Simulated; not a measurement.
# The band structure of 1T-ZnF₂ monolayer in an electric field

1T-ZnF₂ monolayer, with a = 3.159 Å in the plane. Calculated with the PBE functional (a plane-wave cutoff of 420 eV and 24 × 24 × 1 k-points). The field stands at right angles to the layer. Each panel has its zero at its own valence-band top.

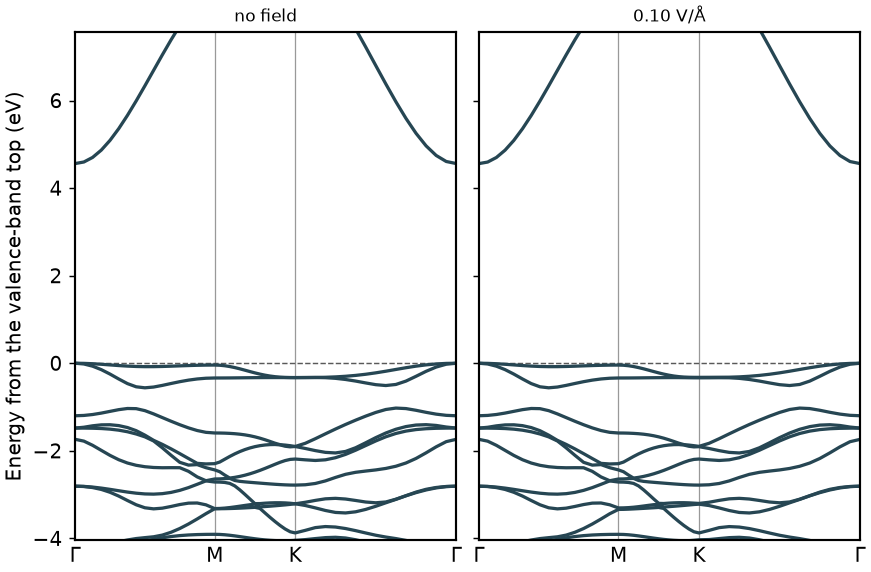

| field | gap on the path (eV) | smallest vertical gap (eV) | valence top | conduction bottom |
| --- | --- | --- | --- | --- |
| no field | 4.56 | 4.56 | Γ | Γ |
| 0.10 V/Å | 4.56 | 4.56 | Γ | Γ |

The gap on this path changes by less than 0.01 eV. Gaps from PBE tend to fall short of measured ones, often by a third or more.

Wall times of the underlying runs (PBE-D3(BJ), ZnF2, 3 atoms, k-mesh 24×24×1, cutoff 420 eV), all on 2 threads of Intel Xeon at 2.70GHz, shared host:

| run | wall time |
| --- | --- |
| SCF, bands and DOS | 15 s |
| SCF and bands | 23 s |
